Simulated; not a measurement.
# Band structure of 2H-WSe₂ monolayer in an electric field

2H-WSe₂ monolayer, with a = 3.285 Å in the plane. A PBE calculation by the program (a plane-wave cutoff of 420 eV and 18 × 18 × 1 k-points). The field stands at right angles to the layer. Each panel has its zero at its own valence-band top.

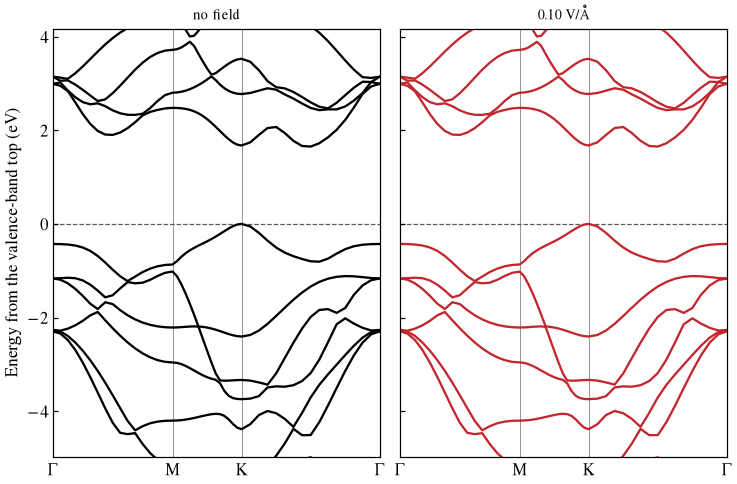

| field | gap on the path (eV) | smallest vertical gap (eV) | valence top | conduction bottom |
| --- | --- | --- | --- | --- |
| no field | 1.65 | 1.68 | K | between Γ and K (about 50 % of the way from Γ) |
| 0.10 V/Å | 1.65 | 1.68 | K | between Γ and K (about 50 % of the way from Γ) |

The gap on this path changes by less than 0.01 eV. Gaps from PBE tend to fall short of measured ones, often by a third or more. Spin–orbit coupling is left out.

Measured cost of the runs behind these results (PBE-D3(BJ), WSe2, 3 atoms, k-mesh 18×18×1, cutoff 420 eV), all on 2 threads of Arm Neoverse V1, shared host:

| run | wall time |
| --- | --- |
| SCF, bands and DOS | 18 s |
| SCF and bands | 18 s |
